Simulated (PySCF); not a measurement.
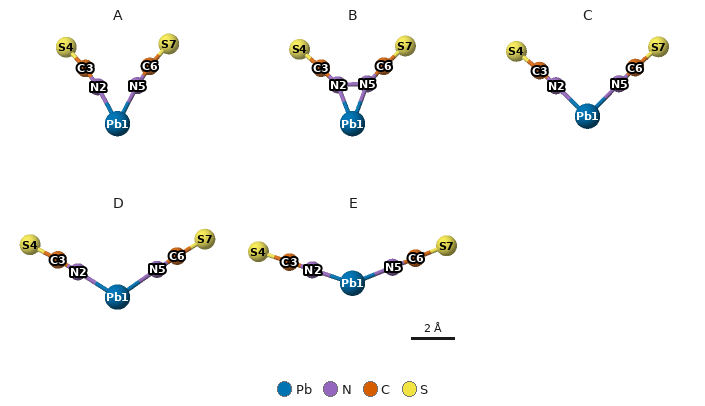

5 geometries from one relaxation of PbC₂N₂S₂ (charge +2), in shuffled order. The picture is a ball-and-stick view, seen at a tilt.

The calculation used PySCF 2.14.0, RKS PBE0, Pb def2-SVP with ECP60, N def2-SVP, C def2-SVP, S def2-SVP; non-relativistic Hamiltonian with scalar-relativistic core potentials; density fitting. Set-up: symmetry kept (C2v).

**Put them in the order of the run, from the start to the converged end.**

E, D, C, A, B. They are steps 0, 6, 10, 14, 30, at +294.2 kJ/mol, +142.8 kJ/mol, +121.3 kJ/mol, +78.1 kJ/mol relative to the last. The largest moves after the best rigid fit, 2.09 Å, are those of S4 and S7. By element the largest moves are S 2.09 Å, Pb 1.64 Å, C 1.53 Å, N 1.22 Å. Among the contacts that change: N2–N5 3.803 → 1.399 Å, Pb1–N2 2.083 → 2.378 Å, C3–S4 1.610 → 1.524 Å, N2–C3 1.190 → 1.264 Å. New bonds form: N2–N5 (3.80 → 1.40 Å). Among the angles between lasting bonds that change: N2–Pb1–N5 131.8° → 34.2°, Pb1–N5–C6 180.0° → 158.7°, N5–C6–S7 180.0° → 176.1°. The energy falls by 294.2 kJ/mol in 30 geometry steps. Largest force component: 5.2 eV/Å at the start, 0.019 eV/Å at the end. Cost: 3.6 min on 2 threads of Arm Neoverse V1, on a shared host, peak memory 0.83 GiB.
